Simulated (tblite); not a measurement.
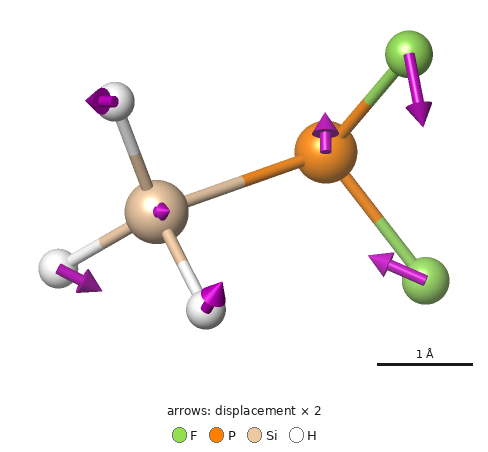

A relaxation of SiPH$_{3}$F$_{2}$. The starting structure is drawn; purple arrows show the displacements, 2 times their true length. The two geometries are superimposed by the best rigid fit.

The picture is a ball-and-stick view, seen at a tilt.

Method: GFN2-xTB geometry optimisation, gas phase (tblite). 

Question: Which element moves most?

Answer: Fluorine: up to 0.40 Å, against 0.27 Å for hydrogen.

Question: What happened in the run?

Answer: Over 50 geometry steps the energy falls by 66.3 kJ/mol. An F atom moves most after the best rigid fit: 0.40 Å. Largest moves by element: F 0.40 Å, H 0.27 Å, P 0.23 Å, Si 0.09 Å. Some distances before and after: F–P 1.736 → 1.632 Å, P–Si 2.214 → 2.296 Å, H–Si 1.497 → 1.462 Å, H–Si 1.452 → 1.462 Å. Among the angles between lasting bonds that change: F–P–Si 110.4° → 95.6°, F–P–F 105.0° → 94.0°, F–P–Si 104.6° → 95.7°. Among other motions, groups turn about P–Si by about 20°.

The GFN2-xTB geometry optimisation behind this (7 atoms in its input) needed 0.13 s of wall time on one thread of Arm Neoverse V2, with a peak memory of 0.18 GiB. The host was shared with other jobs.
